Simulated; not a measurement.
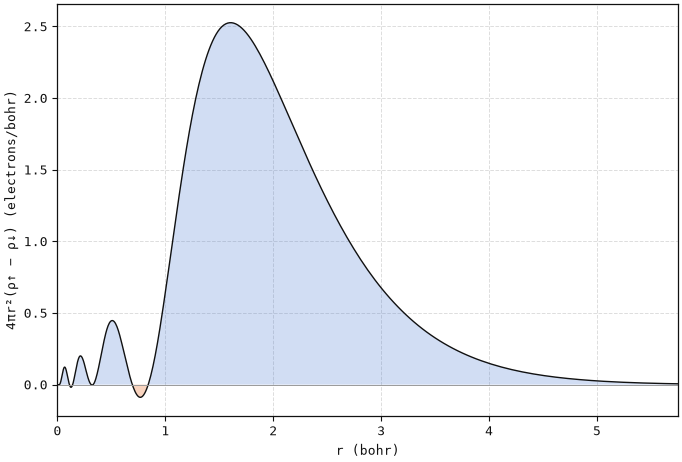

The neutral hassium atom; electrons: [Rn] 5f14 6d6 7s2 (high spin). It sits in a hard spherical wall of radius 15 bohr. The calculation used the in-house radial solver at this level: scalar-relativistic Kohn-Sham, PBE, spin-polarised, spherical densities, finite nucleus.

```
Z 108
configuration [Rn] 5f14 6d6 7s2 7p0 6f0 7d0
relativity scalar-relativistic
functional pbe,pbe
spin polarised
nucleus finite rms 5.9666 fm
wall 15 bohr
c 137.035999084
```

The plot shows the radial spin density.

What does the plot show?

Answer. The curve integrates to 4 unpaired electrons, held by 6d (+4). Its largest value, 2.53 electrons/bohr, lies near r = 1.6 bohr. Regions of the opposite sign hold 0.0098 electrons in all, from the polarisation of filled shells.

Timing: the run behind this took 0.48 s of wall time on one thread (processor not recorded).
